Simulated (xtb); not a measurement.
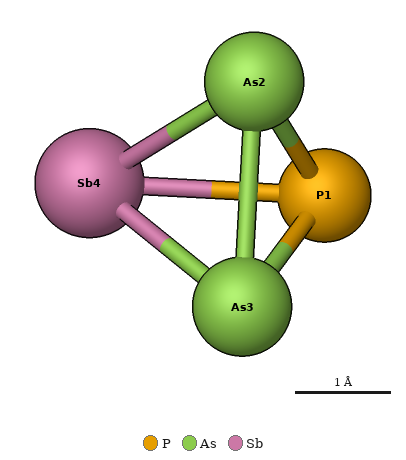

*The input geometry (ball-and-stick view, seen at a tilt; atoms are numbered from 1 in the order of the input). Sticks mark near contacts.*

Bond lengths as drawn: As–As 2.37 Å, As–P 2.28 Å, As–Sb 2.59 Å and P–Sb 2.48 Å.

Single-point calculation of SbAs2P

- system: SbAs2P (PAsAsSb tetrahedron)
- method: GFN2-xTB (xtb 6.7.1)

The run did not end well. The geometry comes from this level: GFN2-xTB.

## What the program printed
```
* xtb version 6.7.1
   ID    Z sym.   atoms
    1   15 p      1
    2   33 as     2, 3
    3   51 sb     4

           -------------------------------------------------
          |                Calculation Setup                |
           -------------------------------------------------

          program call               : xtb mol.coord --iterations 3 -I xcontrol
          coordinate file            : mol.coord
          omp threads                :                     1

           -------------------------------------------------
          |                 G F N 2 - x T B                 |
           -------------------------------------------------

      * Hamiltonian:
        H0-scaling (s, p, d)           1.850000    2.230000    2.230000
        zeta-weighting                 0.500000
      * Dispersion:
        s8                             2.700000
        a1                             0.520000
        a2                             5.000000
        s9                             5.000000
      * Repulsion:
        kExp                           1.500000    1.000000
        rExp                           1.000000
      * Coulomb:
        alpha                          2.000000
        third order                    shell-resolved
        anisotropic                    true
        a3                             3.000000
        a5                             4.000000
        cn-shift                       1.200000
        cn-exp                         4.000000
        max-rad                        5.000000

          ...................................................
          :                      SETUP                      :
          :.................................................:
          :  # basis functions                  40          :
          :  # atomic orbitals                  36          :
          :  # shells                           12          :
          :  # electrons                        20          :
          :  max. iterations                     3          :
          :  Hamiltonian                  GFN2-xTB          :
          :  restarted?                      false          :
          :  GBSA solvation                  false          :
          :  PC potential                    false          :
          :  electronic temp.          300.0000000     K    :
          :  accuracy                    1.0000000          :
          :  -> integral cutoff          0.2500000E+02      :
          :  -> integral neglect         0.1000000E-07      :
          :  -> SCF convergence          0.1000000E-05 Eh   :
          :  -> wf. convergence          0.1000000E-03 e    :
          :  Broyden damping             0.4000000          :
          :  net charge                          0          :
          :  unpaired electrons                  0          :
          ...................................................

 iter      E             dE          RMSdq      gap      omega  full diag
   1     -9.4834201 -0.948342E+01  0.117E+01    2.80       0.0  T
   2     -9.2931666  0.190253E+00  0.162E+01    2.54       1.0  T
   3     -9.5475096 -0.254343E+00  0.694E+00    2.81       1.0  T

   *** convergence criteria cannot be satisfied within 3 iterations ***

         #    Occupation            Energy/Eh            Energy/eV
      -------------------------------------------------------------
         1        2.0000           -0.7808018             -21.2467
       ...           ...                  ...                  ...
         4        2.0000           -0.5794004             -15.7663
         5        2.0000           -0.4018682             -10.9354
         6        2.0000           -0.3907158             -10.6319
         7        2.0000           -0.3863072             -10.5120
         8        2.0000           -0.3761449             -10.2354
         9        2.0000           -0.3537249              -9.6253
        10        2.0000           -0.3509960              -9.5511 (HOMO)
        11                         -0.2476943              -6.7401 (LUMO)
        12                         -0.2417139              -6.5774
        13                         -0.2294788              -6.2444
        14                         -0.1644318              -4.4744
        15                         -0.1345180              -3.6604
       ...                                ...                  ...
        36                          1.5956378              43.4195
      -------------------------------------------------------------
                  HL-Gap            0.1033017 Eh            2.8110 eV
             Fermi-level           -0.2993451 Eh           -8.1456 eV

 SCC (total)                   0 d,  0 h,  0 min,  0.010 sec
 SCC setup                      ...        0 min,  0.000 sec (  1.477%)
 Dispersion                     ...        0 min,  0.000 sec (  0.448%)
 classical contributions        ...        0 min,  0.000 sec (  0.176%)
 integral evaluation            ...        0 min,  0.003 sec ( 28.901%)
 iterations                     ...        0 min,  0.002 sec ( 21.233%)
 molecular gradient             ...        0 min,  0.004 sec ( 45.466%)
 printout                       ...        0 min,  0.000 sec (  2.118%)

########################################################################
[ERROR] Program stopped due to fatal error
-3- Single point calculation terminated
-2- xtb_calculator_singlepoint: Electronic structure method terminated
-1- scf: Self consistent charge iterator did not converge
########################################################################
```

## Standard error
```
ERROR STOP
Error termination. Backtrace:
abnormal termination of xtb
```

The run was set up as follows.

## Input (mol.coord)
```
$coord
     -2.284981240852      0.831347214007     -0.956900617727  p
     -0.621001799075     -1.629775398922      2.156820015080  as
      1.281064237145      2.253214944698      0.987873228909  as
      1.624918802782     -1.454767862521     -2.187811523524  sb
$end
```

## File xcontrol
```
$chrg 0
$spin 0
$end
```

Launched with:
```bash
xtb mol.coord --iterations 3 -I xcontrol > xtb.out 2> xtb.err
```

## Outcome

| quantity | value |
| --- | --- |
| outcome | not converged |
| electrons treated | 20 |
| basis functions | 40 |
| HOMO | −9.55 eV |
| LUMO | −6.74 eV |
| hardware | 1 thread of Intel Xeon @ 2.70GHz, 189 GiB of memory available, shared host |
| peak memory | 0.072 GiB |

## What went wrong

Settings chosen away from the usual ones: method = gfn2-xtb; task = energy; x = {"max_iter": 3}. The run did not converge. Its last values are not results.

The xtb run behind this (4 atoms in its input) lasted 0.12 s of wall time on one thread of Intel Xeon at 2.7 GHz. The machine was shared, so the time is rough.
